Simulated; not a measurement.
# Mo2NO2 monolayer: phonons and vibrational spectra, part 2 of 3

Wanted: phonon frequencies of Mo2NO2 monolayer and what follows from them.

DFT PBEsol, scalar-relativistic, plane waves, PAW.

So far. Step 4 (Relaxing to small forces for the phonons): The largest force component left is 0.0079 meV/Å, within the tolerances set.

### Step 5. Zone-centre response

The zone centre comes first: it holds the modes that light can see, as far as symmetry allows. No field response is asked, since the mesh shows no gap.

input.yaml

```yaml
crystal:
  lattice:
    - [3.1277744148, 0.0, 0.0]
    - [-1.5638872074, 2.7087321005, 0.0]
    - [0.0, 0.0, 32.6]
  atoms:
    - { symbol: "N", position: [0.0, 0.0, 0.3067484663] }
    - { symbol: Mo, position: [0.3333333333, 0.6666666667, 0.3385189322] }
    - { symbol: Mo, position: [0.6666666667, 0.3333333333, 0.2749780003] }
    - { symbol: O, position: [0.6666666667, 0.3333333333, 0.370008073] }
    - { symbol: O, position: [0.3333333333, 0.6666666667, 0.2434888595] }
  periodic: [true, true, false]
kpoints:
  mp_grid: { grid: [18, 18, 1] }
hamiltonian:
  xc: pbesol
scf:
  occupations: { method: methfessel_paxton, width: 0.15 }
output:
  eigenvalues: true
phonons:
  method: dfpt
```

Launch:

```
> dft run input.yaml --threads 8 --pin off --max-ram 14336MiB --backend cpu --events-out ev --progress --plain --runs-dir out
```

Numbers of over 12 decimals in the logs are rounded to 6 here.

Log:

```text
Warning: crystal.symmetry: narrowed to the stabiliser of the run's FFT grids — unitary ops 12 → 6. A phonons.method: dfpt run fills in the rows of the dynamical matrix that it does not solve by its symmetry operations, which is exact only for operations that map its FFT grids onto themselves: filled in by any other, the frequencies could depend on the order in which like atoms are typed, or, by more than the grids' own error, on where the crystal sits among the grids' points. Excluded: 6 operations. The run can therefore solve more perturbations, solve them on more k-points, or both, and cost more. [rest of the remark cut]
[...]
Crystal: 5 atoms, lattice volume = 276.197 Å³
Basis set: ecut = 420 eV, 5353 PW (Γ), exchange–correlation on 48×48×450 points (8 copies of the dense FFT grid, shifted against one another)
Bands: 28, of which v1, the nominal top of the filled ones, is band 23 counted from 1 (22 counted from 0)
Symmetry: 12 space group operations
k-points: 91 of 324 (irreducible under 2 space group operations, time reversal used)
[...]
SCF iter   1: F=—  HF=-11295.773987 eV  |F-HF|=—  |Δ(HF+E_count)|=         —  Δρ=6.14e-3  dr2=8.25e-2  ethr=1.77e-3  ⟨swp⟩=13.4  Hψ=20271  notcnv=0
[...]
SCF iter   9: F=-11295.760748 eV  HF=-11295.760748 eV  |F-HF|=1.02e-9  |Δ(HF+E_count)|=   2.04e-8  S|Δr|=    0.00e0  Δρ=7.88e-8  dr2=9.72e-12  ethr=1.00e-12  ⟨swp⟩=20.3  Hψ=26485  notcnv=0
SCF 1 converged in 9 iterations: F = -11295.760748 eV  dr2 = 9.72e-12
[...]
DFPT response loops at Γ: preconditioner auto → none (partly filled bands, converged f_vac=0.788); β = 0.50; Broyden in place of MSR1
SCF converged after 9 iterations
[...]
Free energy (F): -11295.760748 eV
[...]
Internal energy: -11295.760730 eV  (E = F + TS)
E sigma→0 (E₀):  -11295.760744 eV
Entropy (-TS):   -0.000018 eV (-0.004 meV/atom)
Fermi energy:    -6.084558 eV
[...]
--- Band table (eV; the first three rows and the last of 91) ---
  k-point 0: bands = [... 19 lower, -9.1651, -8.6640, -8.6640, -6.4095, -5.3289, -5.3289, -4.4290, -3.4623, ... 1 higher]
  k-point 1: bands = [... 19 lower, -9.0836, -8.3593, -8.3405, -6.5170, -5.3046, -5.2049, -4.4154, -3.5227, ... 1 higher]
  k-point 2: bands = [... 19 lower, -8.9592, -8.0547, -7.8817, -6.6356, -5.2128, -4.9848, -4.3774, -3.6210, ... 1 higher]
  k-point 90: bands = [... 19 lower, -9.6520, -7.5011, -6.7971, -6.1201, -4.8561, -4.2608, -4.0552, -3.2381, ... 1 higher]
--- Phonons (Γ-DFPT): 10 representative perturbations + reference, on 91 of 324 k-points (Σ response iterations 62) ---
  ASR residual: 5.528e-5 → 0.000e0 eV/Å²; symmetrization residual: 1.110e-5 eV/Å²
  The last average, over the group as it would stand without the narrowing to the FFT grids, took up to 1.879e-6 eV/Å² of the zone centre's force constants
  ASR residual per site (eV/Å²): 2.72e-5 5.36e-5 5.53e-5 1.48e-5 1.24e-5
  Γ frequencies (cm⁻¹): 0.00 0.00 0.00 148.36 148.36 285.79 360.97 360.97 393.45 393.45 479.82 537.34 542.65 685.23 685.23
  non-analytic LO–TO correction: not included (Born effective charges unavailable; polar crystals: no LO–TO splitting at Γ)
```

Wall time 2.6 min (8 threads of Arm Neoverse V2, shared host); peak memory 2.5 GiB.

This run has no spin polarisation, although Mo can carry a moment.

This step gave:

| Quantity | Value |
| --- | --- |
| sum-rule residual before enforcement | 5.53e-5 eV/Å² |
| point group | -3m |
| highest optical mode at the zone centre (no LO-TO term) | 685.2 cm⁻¹ |
| lowest optical zone-centre mode | 148.4 cm⁻¹ |

Patterns of degenerate modes are one choice out of their space. The modes at Γ (shares of kinetic energy by element, %):

| mode | frequency (cm⁻¹) | symmetry | N % | Mo % | O % |
| --- | --- | --- | --- | --- | --- |
| 1 | 0.0 | acoustic | 6 | 81 | 13 |
| 2 | 0.0 | acoustic | 6 | 81 | 13 |
| 3 | 0.0 | acoustic | 6 | 81 | 13 |
| 4 | 148.4 | Eg | 0 | 93 | 7 |
| 5 | 148.4 | Eg | 0 | 93 | 7 |
| 6 | 285.8 | A1g | 0 | 83 | 17 |
| 7 | 361.0 | Eu | 1 | 16 | 84 |
| 8 | 361.0 | Eu | 1 | 16 | 84 |
| 9 | 393.4 | Eg | 0 | 7 | 93 |
| 10 | 393.4 | Eg | 0 | 7 | 93 |
| 11 | 479.8 | A2u | 67 | 15 | 17 |
| 12 | 537.3 | A2u | 27 | 4 | 69 |
| 13 | 542.6 | A1g | 0 | 17 | 83 |
| 14 | 685.2 | Eu | 94 | 4 | 3 |
| 15 | 685.2 | Eu | 94 | 4 | 3 |

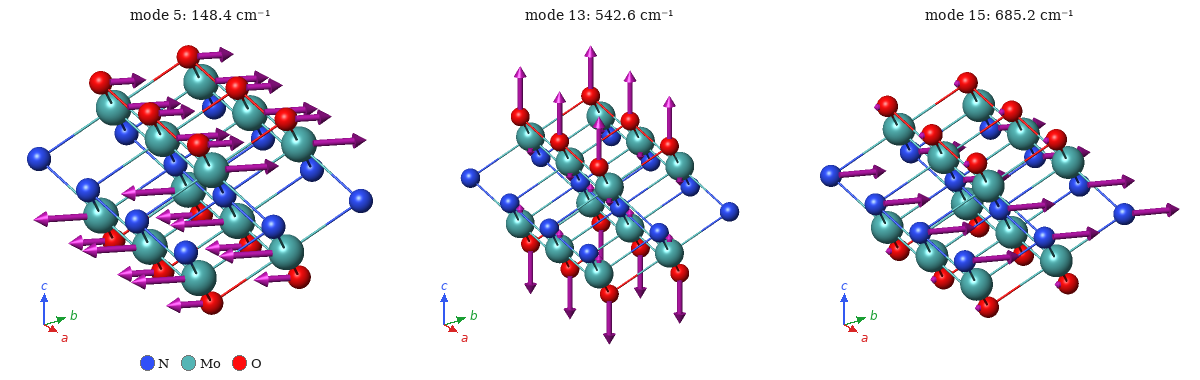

Displacement patterns of modes 5, 13 and 15 at Γ; arrows are exaggerated. 3×2×1 cells are drawn. Some periodic images of atoms are drawn too.

Before it was imposed, the acoustic sum rule was missed by 5.5e-5 eV/Å². Small misses are needed for a sound result but don't prove that mesh and cutoff are converged. The lowest optical mode is real, 148 cm⁻¹.

### Step 6. Phonons on a q mesh

Stability and thermal properties need the whole zone. Linear response on a 3×3×1 q mesh gives force constants as far as a supercell of that size would.

input.yaml: that of step 5 with these lines changed.

```diff
@@ -22 +22,10 @@
   method: dfpt
+  qmesh: [3, 3, 1]
+  temperatures: { t_max: 1000, t_step: 50 }
+  qpath:
+    path:
+      - [0.0, 0.0, 0.0]
+      - [0.5, 0.0, 0.0]
+      - [0.33333333, 0.33333333, 0.0]
+      - [0.0, 0.0, 0.0]
+    npoints: 10
```

Log:

```text
[...]
Crystal: 5 atoms, lattice volume = 276.197 Å³
Basis set: ecut = 420 eV, 5353 PW (Γ), exchange–correlation on 48×48×450 points (8 copies of the dense FFT grid, shifted against one another)
Bands: 28, of which v1, the nominal top of the filled ones, is band 23 counted from 1 (22 counted from 0)
Symmetry: 12 space group operations
k-points: 37 of 324 (irreducible under 6 space group operations, time reversal used)
[...]
SCF iter   1: F=—  HF=-11295.773969 eV  |F-HF|=—  |Δ(HF+E_count)|=         —  Δρ=6.13e-3  dr2=8.22e-2  ethr=1.77e-3  ⟨swp⟩=13.6  Hψ=8292  notcnv=0
[...]
SCF iter   9: F=-11295.760748 eV  HF=-11295.760748 eV  |F-HF|=5.13e-10  |Δ(HF+E_count)|=   1.07e-8  S|Δr|=    0.00e0  Δρ=6.07e-8  dr2=6.58e-12  ethr=1.00e-12  ⟨swp⟩=22.2  Hψ=10167  notcnv=0
SCF 1 converged in 9 iterations: F = -11295.760748 eV  dr2 = 6.58e-12
[...]
phonons: the bands overlap, so this run is a metal and interpolates without the dipole-dipole term. If the crystal is really an insulator or semiconductor, its LO-TO splitting is missing
NSCF: frozen V_eff on 37 k-points
[...]
DFPT response loops at q = (0, 0, 0) (fractional): preconditioner auto → none (partly filled bands, converged f_vac=0.788); β = 0.50; Broyden in place of MSR1
[...]
SCF converged after 9 iterations
[...]
Free energy (F): -11295.760748 eV
[...]
Internal energy: -11295.760730 eV  (E = F + TS)
E sigma→0 (E₀):  -11295.760744 eV
Entropy (-TS):   -0.000018 eV (-0.004 meV/atom)
Fermi energy:    -6.084558 eV
[...]
--- Band table (eV; the first three rows and the last of 37) ---
  k-point 0: bands = [... 19 lower, -9.1651, -8.6640, -8.6640, -6.4095, -5.3289, -5.3289, -4.4290, -3.4623, ... 1 higher]
  k-point 1: bands = [... 19 lower, -9.0836, -8.3593, -8.3405, -6.5170, -5.3046, -5.2049, -4.4154, -3.5227, ... 1 higher]
  k-point 2: bands = [... 19 lower, -8.9592, -8.0547, -7.8817, -6.6356, -5.2128, -4.9848, -4.3774, -3.6210, ... 1 higher]
  k-point 36: bands = [... 19 lower, -10.2359, -6.9597, -6.9597, -6.8129, -4.4775, -4.4775, -3.8337, -2.1182, ... 1 higher]
--- Phonons (Γ-DFPT): 10 representative perturbations + reference (Σ response iterations 49) ---
  ASR residual: 4.810e-5 → 0.000e0 eV/Å²; symmetrization residual: 1.049e-5 eV/Å²
[...]
ASR residual per site (eV/Å²): 1.10e-5 4.43e-5 4.81e-5 1.29e-5 1.74e-5
[...]
--- Phonons (arbitrary-q DFPT): 3 irreducible q on the 3×3×1 mesh ---
  q = [0.0000, 0.0000, 0.0000] (star 1, of the zone-centre solve; hermiticity 7.25e-7, symmetrization 1.01e-14, taken by the last average 1.12e-7): -0.00 -0.00 -0.00 148.36 148.36 285.79 360.97 360.97 393.45 393.45 479.82 537.34 542.65 685.23 685.23
  q = [0.0000, 0.3333, 0.0000] (star 6, 15 solved perturbations on 171 of 324 k-point pairs; hermiticity 6.57e-7, symmetrization 6.21e-11, taken by the last average 1.85e-7): -129.64 -78.63 116.31 174.81 190.93 246.37 373.12 377.22 388.40 415.58 479.81 498.28 524.29 694.30 697.13
  q = [0.3333, 0.3333, 0.0000] (star 2, 10 solved perturbations in 1175 linear systems a pass and spin channel, the states on 171 of 324 k-point pairs; hermiticity 4.27e-7, symmetrization 1.93e-7, taken by the last average 2.01e-7): 48.54 55.47 55.47 176.56 176.56 320.61 376.39 376.39 386.18 409.58 474.18 474.18 514.49 708.76 708.76
  sum rule: each row above includes the acoustic sum rule's correction from the zone centre's row sums; it moved no ω² by more than (0.54 cm⁻¹)²
  mesh force constants: q→R imaginary residual 0.00e0; ASR residual 4.810e-5 → 0.000e0 eV/Å²; symmetrization residual 2.132e-14 eV/Å²
  interpolated dispersion: 31 rows × 15 modes
  density of states and harmonic sums: on the 24×24×1 q-mesh, interpolated from the force constants of a 3×3×1 supercell (no non-analytic term)
  largest difference from the sums on the solved wave vectors: F 5.09e-2 eV, S 7.02e-5 and C_V 2.08e-5 eV/K
  zero-point energy: 0.320906 eV/cell   skipped modes (ω ≤ 0): 115, of them read as no rigid motion or as one in doubt: 112 (1.885e0 modes/cell left out, lowest -147.61 cm⁻¹)   left out of the sums: 1.26e-1 of the cell's modes: C_V's classical limit lies that fraction below 3 k_B per atom; for a crystal, a wire or a layer, F and S can be off by more, and a phonons.interpolated_qmesh denser along its periods is the remedy for the sampling
```

Wall time 9.7 min (8 threads); peak memory 3.1 GiB.

Numbers from this step:

```yaml
sum_rule_residual_before_enforcement: 4.81e-5 eV/Å²
lowest_frequency_on_the_path: -147.6 cm⁻¹
highest_frequency_on_the_path_or_at_a_solved_wavevector: 709.8 cm⁻¹
lowest_mode_on_the_q_mesh_acoustic_modes_at_gamma_apart: -129.6 cm⁻¹
```

Frequencies (cm⁻¹) solved at each irreducible wavevector; negative means imaginary. Frequencies by wavevector, by row:

| q in reciprocal lattice units | star | mode 1 | mode 2 | mode 3 | mode 4 | mode 13 | mode 14 | mode 15 |
| --- | --- | --- | --- | --- | --- | --- | --- | --- |
| 0 0 0 | 1 | 0 | 0 | 0 | 148.4 | 542.6 | 685.2 | 685.2 |
| 0 0.3333 0 | 6 | -129.6 | -78.6 | 116.3 | 174.8 | 524.3 | 694.3 | 697.1 |
| 0.3333 0.3333 0 | 2 | 48.5 | 55.5 | 55.5 | 176.6 | 514.5 | 708.8 | 708.8 |

Interpolated from a 3×3×1 q mesh. Phonon branches along the path, in cm⁻¹:

| point | branch 1 | branch 2 | branch 3 | branch 4 | branch 12 | branch 13 | branch 14 | branch 15 |
| --- | --- | --- | --- | --- | --- | --- | --- | --- |
| Γ | 0 | 0 | 0 | 148 | 537 | 543 | 685 | 685 |
| M | -109 | -76 | 142 | 171 | 490 | 509 | 693 | 694 |
| K | 48 | 56 | 56 | 177 | 474 | 514 | 709 | 709 |
| Γ | 0 | 0 | 0 | 148 | 537 | 543 | 685 | 685 |

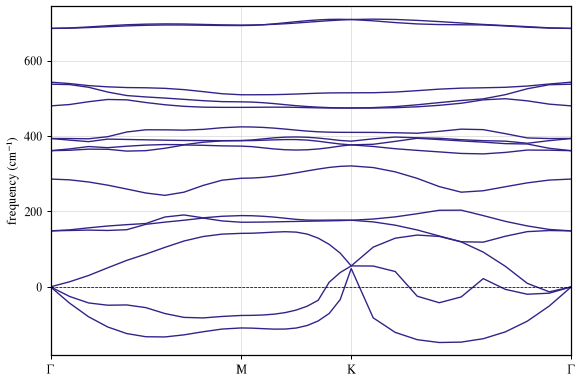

Phonon branches along the path.

The phonon density of states has structure finer than the step of the table below, so its rows give means over 50 cm⁻¹, whole bins alone (the curve runs from -145 to 715 cm⁻¹). Peaks (cm⁻¹: height): 175.0: 0.0502, 365.0: 0.0629, 385.0: 0.0944, 415.0: 0.0665, 475.0: 0.0702, 525.0: 0.0492, 695.0: 0.136.

Tetrahedra on a 24×24×1 mesh, mean over bins of 10 cm-1. Interpolated from a 3×3×1 q mesh. The phonon density of states by wavenumber; means over each step:

| wavenumber (cm⁻¹) | phonon density of states (1/cm⁻¹/cell) |
| --- | --- |
| -100 | 0.0115 |
| -50 | 0.0139 |
| 0 | 0.00424 |
| 50 | 0.00356 |
| 100 | 0.00761 |
| 150 | 0.0295 |
| 200 | 0.0197 |
| 250 | 0.0103 |
| 300 | 0.00968 |
| 350 | 0.0215 |
| 400 | 0.0578 |
| 450 | 0.00773 |
| 500 | 0.0456 |
| 550 | 0.00738 |
| 600 | 0 |

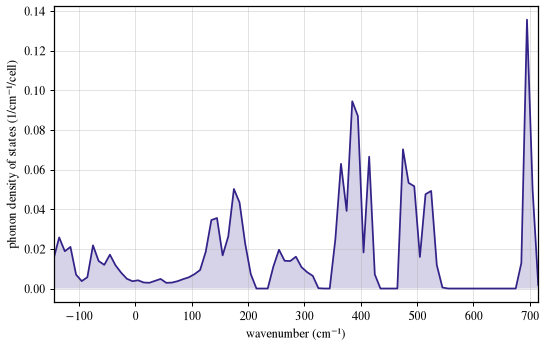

Phonon density of states against wavenumber.

The partial phonon density of states has structure finer than the step of the table below, so its rows give means over 50 cm⁻¹, whole bins alone (the curve runs from -158 to 741 cm⁻¹). Peaks (cm⁻¹: height): Mo -135.5: 0.0174, -73.3: 0.0136, 141.6: 0.0314, 175.5: 0.0423, 254.7: 0.0154, 362.1: 0.00677, 480.8: 0.0101; N 520.4: 0.0269, 695.7: 0.0882; O 390.4: 0.0905, 480.8: 0.0513.

Phonopy on the run's constants, 21x21x1 mesh, Gaussian sigma 6.4 cm-1. Interpolated from a 3×3×1 q mesh. Table of partial phonon density of states by wavenumber; means over each step; values in 1/cm⁻¹/cell:

| wavenumber (cm⁻¹) | Mo | N | O |
| --- | --- | --- | --- |
| -100 | 0.00923 | 0.00128 | 0.00128 |
| -50 | 0.0105 | 0.00191 | 0.00151 |
| 0 | 0.00280 | 3.7e-4 | 4.1e-4 |
| 50 | 0.00328 | 3.5e-4 | 4.4e-4 |
| 100 | 0.00691 | 2.6e-4 | 7.4e-4 |
| 150 | 0.0275 | 4.8e-4 | 0.00151 |
| 200 | 0.0182 | 9.0e-5 | 0.00107 |
| 250 | 0.00913 | 4.2e-5 | 0.00114 |
| 300 | 0.00813 | 1.9e-5 | 0.00139 |
| 350 | 0.00301 | 0.00118 | 0.0177 |
| 400 | 0.00332 | 9.7e-4 | 0.0523 |
| 450 | 0.00109 | 1.6e-4 | 0.00734 |
| 500 | 0.00641 | 0.0114 | 0.0270 |
| 550 | 7.7e-4 | 0.00431 | 0.00322 |
| 600 | 0 | 0 | 0 |
| 650 | 8.7e-6 | 2.0e-4 | 7.0e-6 |
| 700 | 0.00207 | 0.0360 | 0.00171 |

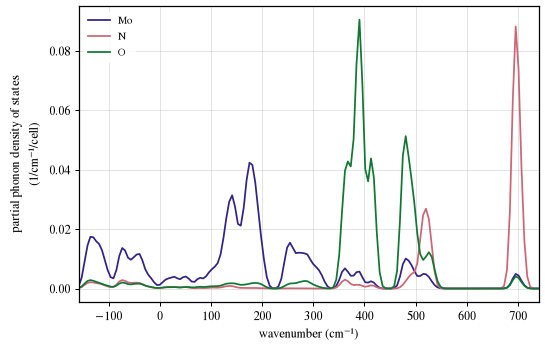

Partial phonon density of states, plotted against wavenumber.

Symmetry leaves 3 wavevectors to solve. The lowest mode among them, the acoustic zeros apart, lies at q = (0, 0.333, 0) and is imaginary, 129.6i cm⁻¹, so the energy falls along it. Between them the interpolated path dips to 148i cm⁻¹.

### Step 7. Isotope substitution, element Mo, natural mass 95.95 amu

An isotope changes the mass and not the force constants, so no new electronic calculation is needed; the shifts show which modes move this element.

(Continued in part 3 of 3.)

[Logs are printed without paths, hosts, clocks, repeated set-up lines and the standing remarks that a program may print on its own settings, such as how far it seeks lower states.]

[Hosts, paths, dates, database ids (printed as entryN), source tags and the programs' standing remarks are cut or masked in the printed files.]
